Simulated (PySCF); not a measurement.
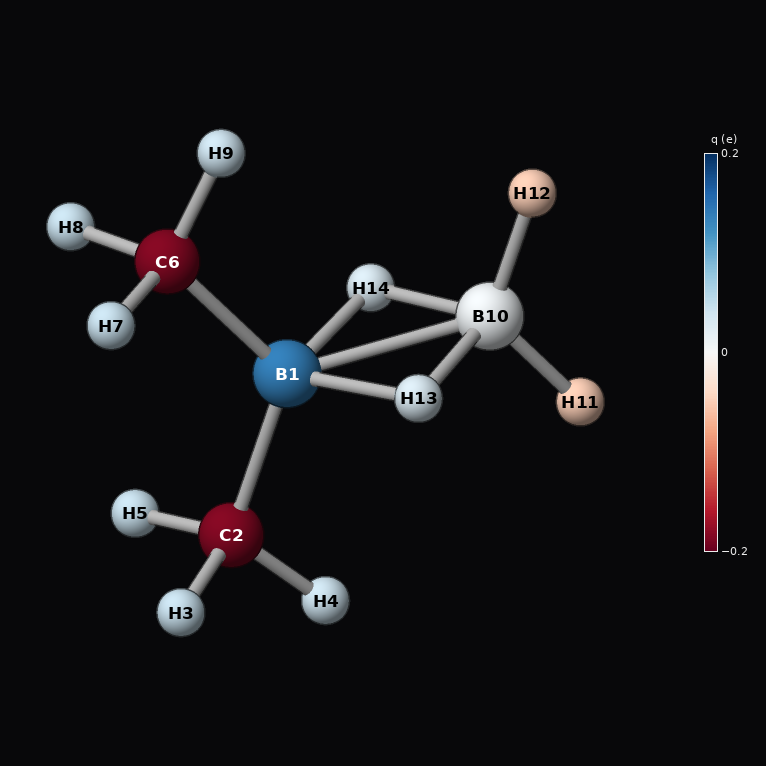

Atoms are coloured by their Hirshfeld charges. Computed geometry: PBE0-D3(BJ)/def2-SVP optimisation. No frequency run is at hand to confirm it as a minimum. Properties computed with PBE0/pcSseg-1, gas phase (PySCF 2.14.0).

List the Hirshfeld charges.

```csv
atom,value (e)
B1,0.14
C2,−0.18
H3,0.04
H4,0.04
H5,0.04
C6,−0.18
H7,0.04
H8,0.04
H9,0.04
B10,0.01
H11,−0.05
H12,−0.05
H13,0.03
H14,0.03
```

Time and hardware: the PBE0/pcSseg-1 NMR shielding run behind this (14 atoms in its input) took 20 s of wall time on one thread of Intel Xeon at 2.7 GHz, with a peak memory of 0.59 GiB. The host was shared, so the time is rough.
